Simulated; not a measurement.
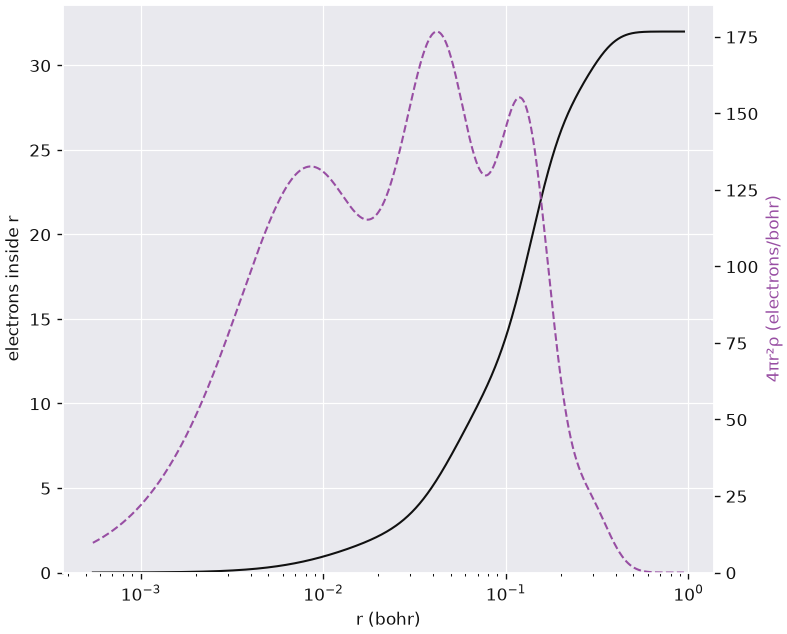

The U⁶⁰⁺ ion in the configuration [Ar] 3d10 4s2 4p2 (high spin). Level of theory: scalar-relativistic Kohn-Sham, LDA (Slater exchange, Perdew-Wang correlation), spin-polarised, spherical densities, finite nucleus. Computed with the in-house radial solver.

```
Z 92
configuration [Ar] 3d10 4s2 4p2 5s0 4d0 5p0
relativity scalar-relativistic
functional lda,pw
spin polarised
nucleus finite rms 5.8571 fm
c 137.035999084
```

The plot shows the number of electrons inside radius r (solid) and the radial density 4πr²ρ (dashed).

**Describe it and give its main numbers.**

The count levels off at 32 electrons. Half of them lie within 0.114 bohr, 90 % within 0.262 bohr and 99 % within 0.430 bohr. The radial density has minima at 0.0175 and 0.0780 bohr, where the count stands at 1.9 and 10.9; these part the shells that the density resolves.

Timing: the run behind this took 0.24 s (wall time) on one thread (processor not recorded).
